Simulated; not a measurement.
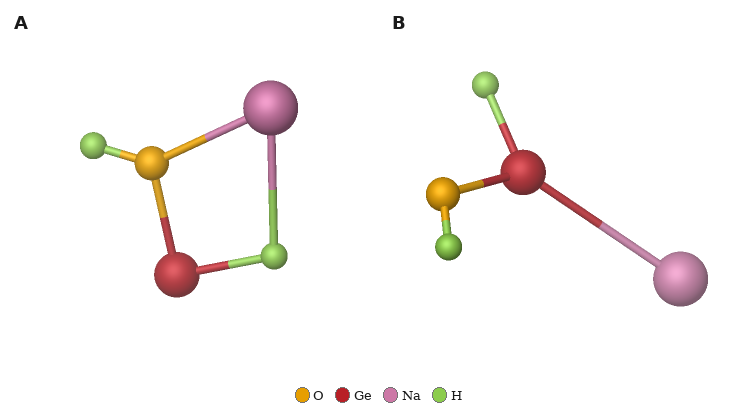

2 stationary structures of one formula. The species has charge +1 and is a spin singlet. Geometries: PBE0-D4/def2-TZVP. Electronic energies: ωB97M-V/def2-TZVPP, without zero-point energy. No frequency run is at hand to confirm each as a minimum.

> Which structure is the most stable?

A is lowest (Cs); B lies 0.680 eV above it (Cs).

Give E(B) − E(A) in eV at these levels too: r2SCAN-D4/def2-TZVPP; B3LYP-D4/def2-TZVPP; ωB97M-V/def2-TZVPP; PBE0-D4/def2-TZVP; RHF-CCSD(T) (frozen core)/def2-TZVPP; PBE-D4/def2-TZVPP; PBE0-D4/def2-TZVPP.

```csv
level,E(B) − E(A) (eV)
r2SCAN-D4/def2-TZVPP,+0.611
B3LYP-D4/def2-TZVPP,+0.703
ωB97M-V/def2-TZVPP,+0.680
PBE0-D4/def2-TZVP,+0.620
RHF-CCSD(T) (frozen core)/def2-TZVPP,+0.621
PBE-D4/def2-TZVPP,+0.619
PBE0-D4/def2-TZVPP,+0.609
```

Run times: 14 timed runs behind this (inputs of 5 atoms) took 1.7 to 34 s of wall time each (median 3.8 s), on 2 threads of Arm Neoverse V1. The hosts were shared with other jobs. The program was a development build.
